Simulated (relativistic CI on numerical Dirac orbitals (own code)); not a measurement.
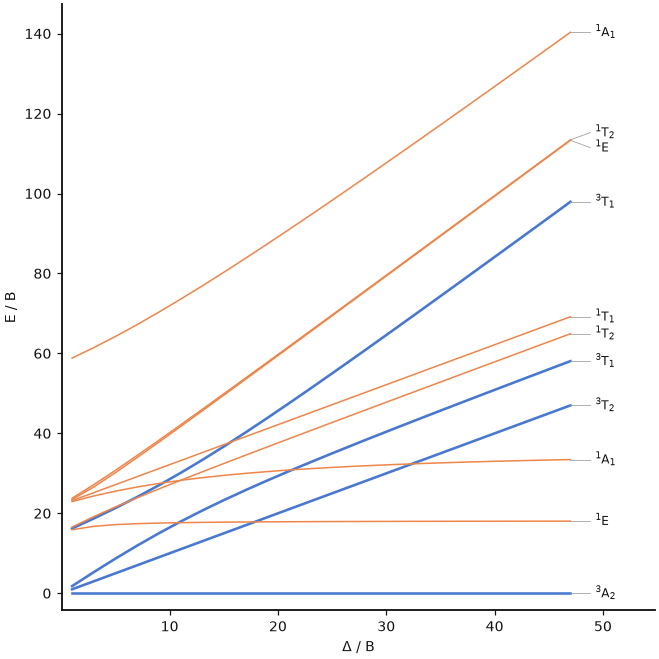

Term energies above the ground term against the cubic field splitting, with B = 920 cm⁻¹, C = 4,680 cm⁻¹. Parametric ligand-field model of a d shell (Racah B and C, crystal field, no spin-orbit coupling), computed by exact diagonalisation. Parity subscripts are left off.

**For which dⁿ configuration and site is this Tanabe–Sugano diagram drawn?**

d⁸ in an octahedral field (d² in a tetrahedral field gives the same diagram). The ground term is ³A₂ over the whole range. At Δ/B = 17.0 the lowest spin-allowed transitions from ³A₂ go to ³T₂ at 15,600 cm⁻¹ (639 nm), ³T₁ at 23,700 cm⁻¹ (421 nm) and ³T₁ at 37,000 cm⁻¹ (270 nm).
